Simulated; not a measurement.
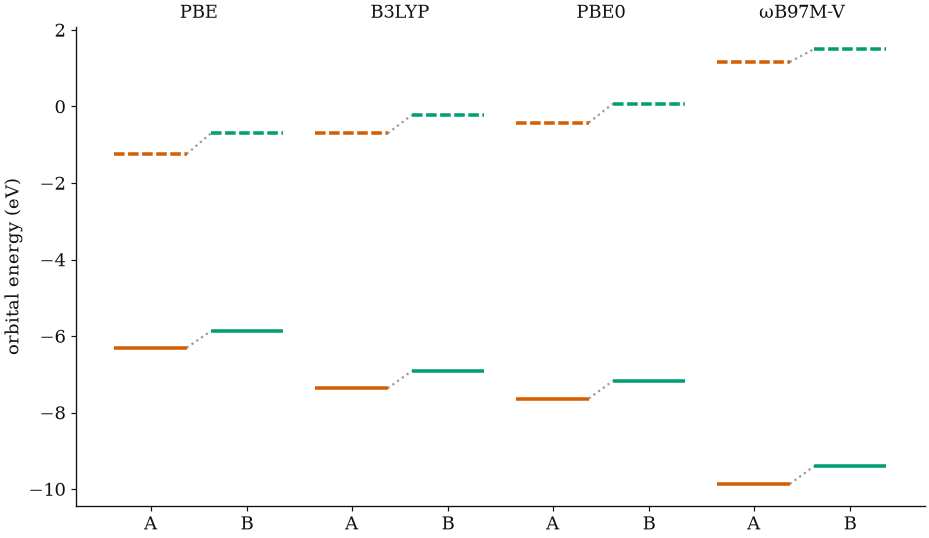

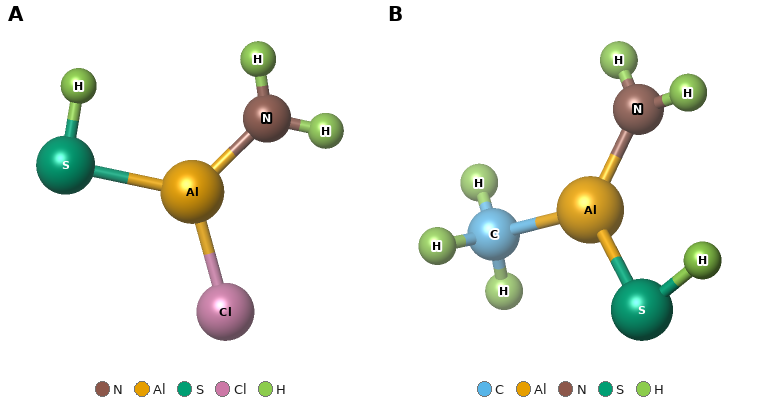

One change: A, AlNH₃SCl (SMILES [NH2][Al]([SH])[Cl]), becomes B, CH₆AlNS (SMILES [CH3][Al]([NH2])[SH]). Cl on Al is replaced by CH₃. HOMO (solid) and LUMO (dashed) computed in def2-TZVPP at PBE0-D4/def2-TZVP geometries, both minima by their frequencies, gas phase. Empty levels above zero depend strongly on the basis.

What does the change do to HOMO and LUMO?

Answer. PBE: the HOMO rises by 0.43 eV, the LUMO rises by 0.54 eV, and the separation goes from 5.06 to 5.17 eV. B3LYP: the HOMO rises by 0.45 eV, the LUMO rises by 0.48 eV, and the separation goes from 6.66 to 6.69 eV. PBE0: the HOMO rises by 0.46 eV, the LUMO rises by 0.50 eV, and the separation goes from 7.21 to 7.24 eV. ωB97M-V: the HOMO rises by 0.46 eV, the LUMO rises by 0.34 eV, and the separation goes from 11.03 to 10.90 eV.

Do the functionals agree on the effect?

Answer. They agree on the direction for both levels; the HOMO shift lies between 0.43 and 0.46 eV and the LUMO shift between 0.34 and 0.54 eV, while the separations themselves differ by up to 6.0 eV between functionals.
